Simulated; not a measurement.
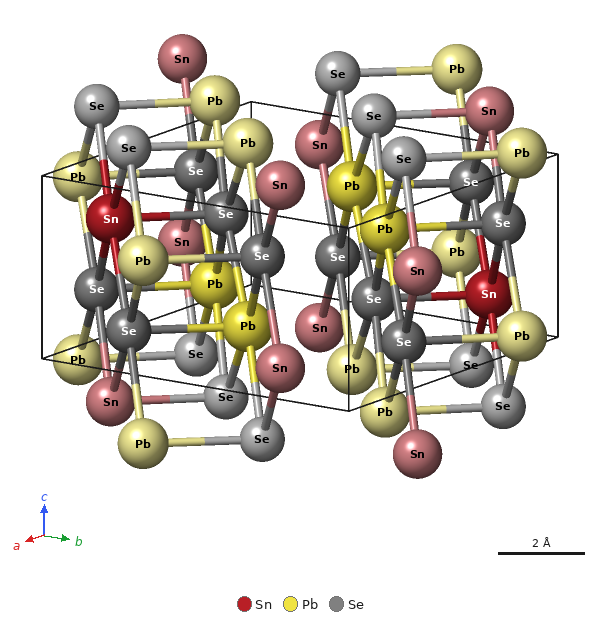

The structure as given in the input (ball-and-stick view of the cell of the calculation, seen at an oblique angle; neighbours outside the cell are drawn fainter). An atom can appear more than once, as a periodic image. Near neighbours in the periodic cell (some may lie outside the picture): Sn has 5 Se at 2.75 to 3.06 Å; Pb has 5 Se at 2.83 to 3.11 Å; Se has 3 Pb at 2.83 to 3.11 Å and 2 Sn at 3.06 Å; Se has 4 Pb at 3.11 Å and 1 Sn at 2.75 Å.

## SnPb2Se3: geometry relaxation (part 1 of 2)

The run: geometry relaxation of SnPb2Se3 (Cmcm, 12 atoms in the cell). Method and program: DFT PBE, scalar-relativistic, plane waves, PAW, no spin polarisation.

The structure was made by a generator, so it may or may not be a known phase.

The input:
```yaml
crystal:
  lattice:
    - [6.4889791, -6.1611611, 0.0]
    - [6.4889791, 6.1611611, 0.0]
    - [0.0, 0.0, 4.4227181]
  atoms:
    - { symbol: Sn, position: [0.132914, 0.867086, 0.25] }
    - { symbol: Sn, position: [0.867086, 0.132914, 0.75] }
    - { symbol: Pb, position: [0.801898, 0.535416, 0.25] }
    - { symbol: Pb, position: [0.464584, 0.198102, 0.25] }
    - { symbol: Pb, position: [0.535416, 0.801898, 0.75] }
    - { symbol: Pb, position: [0.198102, 0.464584, 0.75] }
    - { symbol: Se, position: [0.025881, 0.300118, 0.25] }
    - { symbol: Se, position: [0.699882, 0.974119, 0.25] }
    - { symbol: Se, position: [0.356403, 0.643597, 0.25] }
    - { symbol: Se, position: [0.300118, 0.025881, 0.75] }
    - { symbol: Se, position: [0.974119, 0.699882, 0.75] }
    - { symbol: Se, position: [0.643597, 0.356403, 0.75] }
basis:
  ecutwfc: 420
kpoints:
  mp_grid: { grid: [4, 4, 6] }
hamiltonian:
  xc: pbe
scf:
  occupations: { method: fixed }
output:
  forces: true
  stress: true
  eigenvalues: true
relax:
  adjacent_minimum: "off"
  f_tol: 0.001
  max_steps: 60
  cell: { stress_tol: 0.01 }
```

Run on 4 threads of AMD EPYC (Zen 5), 160 GiB of memory available, shared host.

Run as:
```bash
dft run input.yaml --threads 4 --pin off --max-ram 8192MiB --backend cpu --events-out ev --progress --plain --runs-dir out
```

Output:
```
Engine: dft, x86_64-unknown-linux-gnu
Pseudopotentials: kind: paw
Pseudopotential: Sn, paw, valence charge 14, recommended cutoff 420 eV (normal), Sn.paw
Pseudopotential: Pb, paw, valence charge 14, recommended cutoff 420 eV (normal), Pb.paw
Pseudopotential: Se, paw, valence charge 16, recommended cutoff 420 eV (normal), Se.paw
Functional definition: PBE
  parameter kappa = 0.804
  parameter beta = 0.06672455060314922
  exchange = pbe_x(kappa = kappa, mu = beta*pi^2/3)
  correlation = pbe_c(beta = beta)
Crystal: 12 atoms, lattice volume = 353.637 Å³
Basis set: ecut = 420 eV, 6907 PW (Γ), exchange–correlation on 120×120×60 points (8 copies of the dense FFT grid, shifted against one another)
Bands: 108, of which v1, the nominal top of the filled ones, is band 90 counted from 1 (89 counted from 0)
Symmetry: 8 space group operations
Space group: Cmcm (ITA 63), of the structure as read, at distance tolerance 7.1e-5 Å
k-points: 28 of 96
Non-local potential: Sn, projectors of the file, l = 0: 2, l = 1: 2, l = 2: 2, l = 3: 2
Non-local potential: Pb, projectors of the file, l = 0: 2, l = 1: 2, l = 2: 2, l = 3: 2
Non-local potential: Se, projectors of the file, l = 0: 2, l = 1: 2, l = 2: 3, l = 3: 1
PAW form: soft (Blöchl's): semilocal exchange-correlation on the pseudo side does not see the compensation charge
PAW one-centre angular grid: Sn, 590 points (default); XC on 64 Gauss nodes
PAW one-centre angular grid: Pb, 590 points (default); XC on 64 Gauss nodes
PAW one-centre angular grid: Se, 590 points (default); XC on 64 Gauss nodes
Initial density: superposition of atomic densities (neutral atoms: chi_scale 0, normalization atom), corrected by the library's trained network
Initial wavefunctions: pseudopotential atomic-orbital guess
Functional: x = pbe(κ = 0.804, μ = 0.2195149727645171), c = pbe(β = 0.06672455060314922)
SCF iter   1: F=—  HF=-92494.344209 eV  |F-HF|=—  |Δ(HF+E_count)|=         —  Δρ=1.10e-3  dr2=9.46e-3  ethr=1.77e-3  ⟨swp⟩=4.9  Hψ=9420  notcnv=0  defer=434
preconditioner: auto → Resta (q_TF=auto, 2.438 Å⁻¹)  ε∞=3.1  [insulator: Δε(μ)=0.844 eV  Ē_g=15.071 eV  n_scr=82 (ndim 8)  ℏωp=21.6 eV  f_vac=0.003  ε∞_Penn≈3.1]
SCF iter   2: F=—  HF=-92494.338304 eV  |F-HF|=—  |Δ(HF+E_count)|=   5.90e-3  Δρ=6.30e-4  dr2=1.77e-3  ethr=5.25e-6  ⟨swp⟩=2.0  Hψ=6071  notcnv=0  defer=448
SCF iter   3: F=—  HF=-92494.338493 eV  |F-HF|=—  |Δ(HF+E_count)|=   1.89e-4  Δρ=3.17e-4  dr2=4.68e-4  ethr=9.82e-7  ⟨swp⟩=2.0  Hψ=5264  notcnv=0  defer=448
SCF iter   4: F=—  HF=-92494.338704 eV  |F-HF|=—  |Δ(HF+E_count)|=   2.11e-4  Δρ=8.74e-5  dr2=3.17e-5  ethr=2.60e-7  ⟨swp⟩=3.0  Hψ=5251  notcnv=0  defer=427
SCF iter   5: F=—  HF=-92494.338750 eV  |F-HF|=—  |Δ(HF+E_count)|=   4.55e-5  Δρ=3.44e-5  dr2=9.00e-6  ethr=1.76e-8  ⟨swp⟩=2.0  Hψ=5166  notcnv=0  defer=324
SCF iter   6: F=—  HF=-92494.338751 eV  |F-HF|=—  |Δ(HF+E_count)|=   1.61e-6  Δρ=1.47e-5  dr2=1.37e-6  ethr=5.00e-9  ⟨swp⟩=3.0  Hψ=5222  notcnv=0  defer=324
SCF iter   7: F=—  HF=-92494.338752 eV  |F-HF|=—  |Δ(HF+E_count)|=   4.32e-7  Δρ=5.08e-6  dr2=1.48e-7  ethr=7.60e-10  ⟨swp⟩=2.0  Hψ=4998  notcnv=0  defer=324
SCF iter   8: F=-92494.338752 eV  HF=-92494.338752 eV  |F-HF|=5.82e-11  |Δ(HF+E_count)|=   8.53e-8  Δρ=1.33e-6  dr2=8.26e-9  ethr=5.56e-11  ⟨swp⟩=11.5  Hψ=17280  notcnv=0
SCF 1 converged in 8 iterations: F = -92494.338752 eV  dr2 = 8.26e-9
  greatest PAW one-centre occupation: 1.000 electrons in one spin orbital (limit 2), on the Se atom at site 10 (counted from 0), in its partial waves of l = 2
relax step   1: F+E_penalty+E_count = -92494.33875193 eV  Δ(F+E_penalty+E_count) = +0.000e0 eV  max|allowed force component| = 3.707e-3 eV/Å  Δτ_max = 0.0000 Å  P = -0.004 GPa  Ω = 353.637 Å³  (8 SCF iters, dr2 threshold 1.00e-7 eV, accepted)
Crystal: 12 atoms, lattice volume = 353.628 Å³
Initial density: handed on by an earlier stage of this run
Initial wavefunctions: those handed on with the density
iter 1 solved again at ethr=7.80e-8 eV; its pass at ethr=3.10e-3 eV (dr2=1.40e-4 eV) is discarded
SCF iter   1: F=—  HF=-92494.338722 eV  |F-HF|=—  |Δ(HF+E_count)|=         —  Δρ=1.93e-4  dr2=1.38e-4  ethr=7.80e-8  ⟨swp⟩=2.0  Hψ=9322  notcnv=0  defer=433
preconditioner: auto → Resta (q_TF=auto, 2.438 Å⁻¹)  ε∞=3.1  [insulator: Δε(μ)=0.835 eV  Ē_g=15.076 eV  n_scr=82 (ndim 8)  ℏωp=21.6 eV  f_vac=0.003  ε∞_Penn≈3.1]
SCF iter   2: F=—  HF=-92494.338694 eV  |F-HF|=—  |Δ(HF+E_count)|=   2.75e-5  Δρ=8.85e-5  dr2=2.14e-5  ethr=7.67e-8  ⟨swp⟩=2.0  Hψ=4382  notcnv=0  defer=323
SCF iter   3: F=—  HF=-92494.338809 eV  |F-HF|=—  |Δ(HF+E_count)|=   1.15e-4  Δρ=2.95e-5  dr2=4.59e-6  ethr=1.19e-8  ⟨swp⟩=2.0  Hψ=3636  notcnv=0  defer=322
SCF iter   4: F=—  HF=-92494.338733 eV  |F-HF|=—  |Δ(HF+E_count)|=   7.62e-5  Δρ=8.19e-6  dr2=9.61e-7  ethr=2.55e-9  ⟨swp⟩=2.0  Hψ=3201  notcnv=0  defer=322
SCF iter   5: F=—  HF=-92494.338733 eV  |F-HF|=—  |Δ(HF+E_count)|=   9.17e-8  Δρ=3.37e-6  dr2=3.72e-8  ethr=5.34e-10  ⟨swp⟩=2.0  Hψ=4774  notcnv=0  defer=322
SCF iter   6: F=—  HF=-92494.338733 eV  |F-HF|=—  |Δ(HF+E_count)|=   1.06e-8  Δρ=9.76e-7  dr2=3.74e-9  ethr=2.07e-11  ⟨swp⟩=2.0  Hψ=5222  notcnv=0  defer=322
SCF iter   7: F=-92494.338733 eV  HF=-92494.338733 eV  |F-HF|=4.66e-10  |Δ(HF+E_count)|=   1.80e-9  Δρ=3.86e-7  dr2=5.91e-10  ethr=1.00e-12  ⟨swp⟩=10.4  Hψ=16421  notcnv=0
SCF 2 converged in 7 iterations: F = -92494.338733 eV  dr2 = 5.91e-10
relax step   2: F+E_penalty+E_count = -92494.33873311 eV  Δ(F+E_penalty+E_count) = +1.883e-5 eV  max|allowed force component| = 5.247e-3 eV/Å  Δτ_max = 0.0047 Å  P = +0.002 GPa  Ω = 353.628 Å³  energy of the carried Pulay correction = +1.116e-6 eV  (7 SCF iters, dr2 threshold 9.02e-10 eV, rejected (line search))
Crystal: 12 atoms, lattice volume = 353.620 Å³
iter 1 solved again at ethr=2.66e-8 eV; its pass at ethr=3.10e-3 eV (dr2=4.79e-5 eV) is discarded
SCF iter   1: F=—  HF=-92494.338728 eV  |F-HF|=—  |Δ(HF+E_count)|=         —  Δρ=1.16e-4  dr2=4.74e-5  ethr=2.66e-8  ⟨swp⟩=2.1  Hψ=9280  notcnv=0  defer=331
preconditioner: auto → Resta (q_TF=auto, 2.438 Å⁻¹)  ε∞=3.1  [insulator: Δε(μ)=0.833 eV  Ē_g=15.076 eV  n_scr=82 (ndim 8)  ℏωp=21.6 eV  f_vac=0.003  ε∞_Penn≈3.1]
SCF iter   2: F=—  HF=-92494.338839 eV  |F-HF|=—  |Δ(HF+E_count)|=   1.11e-4  Δρ=5.44e-5  dr2=8.01e-6  ethr=2.63e-8  ⟨swp⟩=2.0  Hψ=4382  notcnv=0  defer=322
SCF iter   3: F=—  HF=-92494.338769 eV  |F-HF|=—  |Δ(HF+E_count)|=   6.99e-5  Δρ=1.67e-5  dr2=1.43e-6  ethr=4.45e-9  ⟨swp⟩=2.0  Hψ=3261  notcnv=0  defer=322
SCF iter   4: F=—  HF=-92494.338769 eV  |F-HF|=—  |Δ(HF+E_count)|=   1.52e-8  Δρ=4.72e-6  dr2=3.70e-7  ethr=7.97e-10  ⟨swp⟩=2.1  Hψ=3522  notcnv=0  defer=322
SCF iter   5: F=—  HF=-92494.338769 eV  |F-HF|=—  |Δ(HF+E_count)|=   3.97e-8  Δρ=2.09e-6  dr2=1.55e-8  ethr=2.06e-10  ⟨swp⟩=2.0  Hψ=4998  notcnv=0  defer=322
SCF iter   6: F=—  HF=-92494.338769 eV  |F-HF|=—  |Δ(HF+E_count)|=   3.74e-9  Δρ=5.68e-7  dr2=1.27e-9  ethr=8.62e-12  ⟨swp⟩=2.0  Hψ=5222  notcnv=0  defer=322
SCF iter   7: F=—  HF=-92494.338769 eV  |F-HF|=—  |Δ(HF+E_count)|=  8.00e-10  Δρ=2.14e-7  dr2=1.94e-10  ethr=1.00e-12  ⟨swp⟩=2.0  Hψ=5222  notcnv=0  defer=322
SCF iter   8: F=—  HF=-92494.338769 eV  |F-HF|=—  |Δ(HF+E_count)|=  1.75e-10  Δρ=5.62e-8  dr2=1.13e-11  ethr=1.00e-12  ⟨swp⟩=1.1  Hψ=2705  notcnv=0  defer=322
SCF iter   9: F=-92494.338769 eV  HF=-92494.338769 eV  |F-HF|=2.91e-11  |Δ(HF+E_count)|=  2.91e-11  Δρ=2.10e-8  dr2=1.94e-12  ethr=1.00e-12  ⟨swp⟩=11.1  Hψ=18824  notcnv=0
SCF 3 converged in 9 iterations: F = -92494.338769 eV  dr2 = 1.94e-12
relax step   3: F+E_penalty+E_count = -92494.33876911 eV  Δ(F+E_penalty+E_count) = -1.718e-5 eV  max|allowed force component| = 6.862e-4 eV/Å  Δτ_max = 0.0019 Å  P = -0.000 GPa  Ω = 353.620 Å³  energy of the carried Pulay correction = +1.984e-6 eV  (9 SCF iters, accepted)
Initial wavefunctions: pseudopotential atomic-orbital guess (no wavefunctions were taken with the density)
iter 1 solved again at ethr=7.61e-8 eV; its pass at ethr=3.10e-3 eV (dr2=1.37e-4 eV) is discarded
SCF iter   1: F=—  HF=-92494.338719 eV  |F-HF|=—  |Δ(HF+E_count)|=         —  Δρ=7.44e-7  dr2=8.24e-10  ethr=7.61e-8  ⟨swp⟩=3.4  Hψ=18333  notcnv=0  defer=448
eigensolver tolerance schedule: the retry pair's looser diagonalisation over-reported the residual by 166110.42 of it (diagonalisation noise at an unbounded share of the residual, at the tolerance the schedule requests for it); recorded, not acted on — ethr = c·dr2/N_el stays at c = 1.0e-1
preconditioner: auto → Resta (q_TF=auto, 2.438 Å⁻¹)  ε∞=3.1  [insulator: Δε(μ)=0.833 eV  Ē_g=15.078 eV  n_scr=82 (ndim 8)  ℏωp=21.6 eV  f_vac=0.003  ε∞_Penn≈3.1]
SCF iter   2: F=—  HF=-92494.338766 eV  |F-HF|=—  |Δ(HF+E_count)|=   4.70e-5  Δρ=3.74e-7  dr2=4.14e-10  ethr=1.00e-12  ⟨swp⟩=3.9  Hψ=8231  notcnv=0  defer=432
SCF iter   3: F=—  HF=-92494.338766 eV  |F-HF|=—  |Δ(HF+E_count)|=  2.91e-11  Δρ=2.35e-7  dr2=1.15e-10  ethr=1.00e-12  ⟨swp⟩=1.0  Hψ=2702  notcnv=0  defer=432
SCF iter   4: F=—  HF=-92494.338766 eV  |F-HF|=—  |Δ(HF+E_count)|=  2.91e-11  Δρ=1.49e-7  dr2=3.99e-11  ethr=1.00e-12  ⟨swp⟩=1.0  Hψ=2702  notcnv=0  defer=432
SCF iter   5: F=-92494.338766 eV  HF=-92494.338766 eV  |F-HF|=4.37e-11  |Δ(HF+E_count)|=  2.91e-11  Δρ=4.66e-8  dr2=2.71e-12  ethr=1.00e-12  ⟨swp⟩=12.5  Hψ=20701  notcnv=0
SCF 4 converged in 5 iterations: F = -92494.338766 eV  dr2 = 2.71e-12
  greatest PAW one-centre occupation: 1.000 electrons in one spin orbital (limit 2), on the Se atom at site 9 (counted from 0), in its partial waves of l = 2
relax step   4: F+E_penalty+E_count = -92494.33876565 eV  Δ(F+E_penalty+E_count) = +3.459e-6 eV  max|allowed force component| = 6.856e-4 eV/Å  Δτ_max = 0.0000 Å  P = -0.000 GPa  Ω = 353.620 Å³  stress off target by 2.46e-3 GPa  SCF on the basis re-selected at this cell (its energy is not comparable with the rows above)  (5 SCF iters)
```

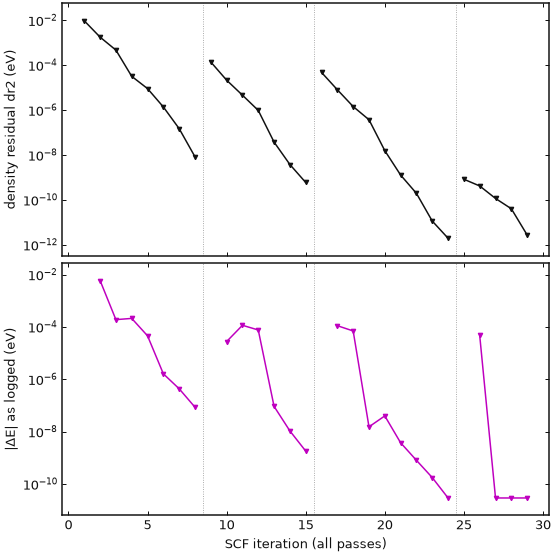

Convergence of the self-consistent field: density residual dr2 and size of the energy change against the SCF iteration. The dotted lines part the SCF passes of the relaxation: geometry steps, rejected trials and re-solves on a re-selected basis. The passes take 8, 7, 9 and 5 iterations.

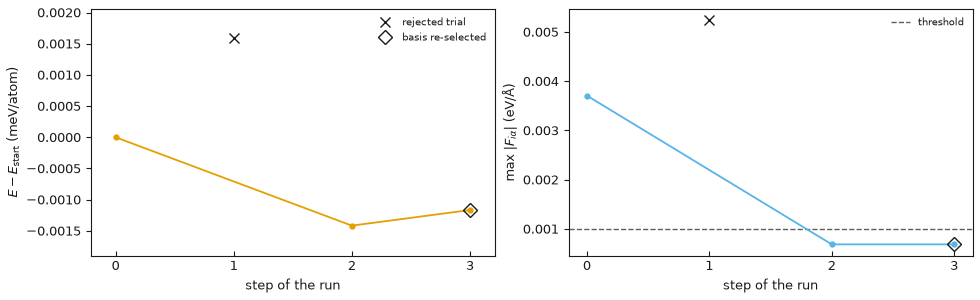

Progress of the relaxation, step by step (the first geometry is step 0 here and step 1 in the log). The atoms keep their places (all moves are under 0.005 Å). The lattice vectors keep their values. The space group stays Cmcm (No. 63). Over 2 geometry steps the energy falls by next to nothing (0.0 meV per atom). Largest force component: 0.0037 eV/Å at the start, 0.00069 eV/Å at the end. Pressure: 0.00 GPa at the start and 0.00 GPa at the end. The line search rejected the trial step at point 1 (counted from 0) and went back. A last SCF at the same geometry on a re-selected plane-wave basis shifts the energy by +0.0 meV per atom.

```
basis re-selected at this cell: Δ(F+E_penalty+E_count) = +3.459e-6 eV, ΔP = +0.000 GPa vs the last step (what re-selecting the basis moved, of the pressure what is left beyond the Pulay correction that the steps carried, after the strain that the cell walked since its last selection, with what the two solves' SCF thresholds leave and, on support functions, any second-order correction that the steps lacked; it is no measure of the basis error at this ecutwfc). This SCF's stress stands 2.46e-3 GPa from its target on what of the cell is left free (relax.cell.stress_tol is 1.00e-2 GPa) and its largest allowed force component is 6.86e-4 eV/Å (relax.f_tol is 1.00e-3 eV/Å): within both
SCF converged after 5 iterations
Free energy (F): -92494.338766 eV
Harris-Foulkes:  -92494.338766 eV  (|F-HF|=4.37e-11)
Internal energy: -92494.338766 eV  (E = F + TS)
E sigma→0 (E₀):  -92494.338766 eV
Fermi energy:    8.044807 eV
--- Per-component energies (eV) ---
  E_band       = -2756.593850
  E_kinetic    = 2226.897816
  E_local      = -21447.111720  (includes V_loc(G=0)·N_el)
  E_nonlocal   = -2240.624658
  E_hartree    = 10364.661100
  E_xc         = -2274.301494
  E_vxc        = -1310.465394  (∫ρ·V_xc dr)
  E_paw        = -61350.099767  (= ΣΔE_a)
  E_vpaw       = -714.609027  (= ΣTr[D̂ρ^β])
  E_aug_tail   = -0.003212  (compensation charges beyond the density's cutoff)
  E_ewald      = -17773.756831
  E_smearing   = -0.000000  (= −TS)
  E_closure    = 0.000000  (closes the sum)
  Σ components = -92494.338766   (vs F -92494.338766, Δ=0.00e0)
--- Forces (eV/Å), atoms counted from 1 ---
  atom   1  Sn    -0.00000000    -0.00007336    -0.00000000
  atom   2  Sn     0.00000000     0.00007336     0.00000000
  atom   3  Pb    -0.00046900    -0.00029732    -0.00000000
  atom   4  Pb     0.00046900    -0.00029732    -0.00000000
  atom   5  Pb    -0.00046900     0.00029732     0.00000000
  atom   6  Pb     0.00046900     0.00029732     0.00000000
  atom   7  Se    -0.00005664     0.00068559     0.00000000
  atom   8  Se     0.00005664     0.00068559     0.00000000
  atom   9  Se     0.00000000     0.00030115     0.00000000
  atom  10  Se    -0.00005664    -0.00068559    -0.00000000
  atom  11  Se     0.00005664    -0.00068559    -0.00000000
  atom  12  Se    -0.00000000    -0.00030115    -0.00000000
  max |Σ_I F_I| component: 7.05e-19 eV/Å
--- Stress (GPa, compression-positive) ---
        0.000958       0.000000      -0.000000
        0.000000      -0.002460       0.000000
       -0.000000       0.000000       0.000551
  P = ⅓ Tr σ = -0.0003 GPa (-0.003 kbar)
--- Band table (eV; the first three rows and the last of 28) ---
```

The PBE cell relaxation behind this (12 atoms in its input) took 32 s of wall time on 4 threads of AMD EPYC 9R45 (Zen 5). The machine was shared, and the program was a development build.
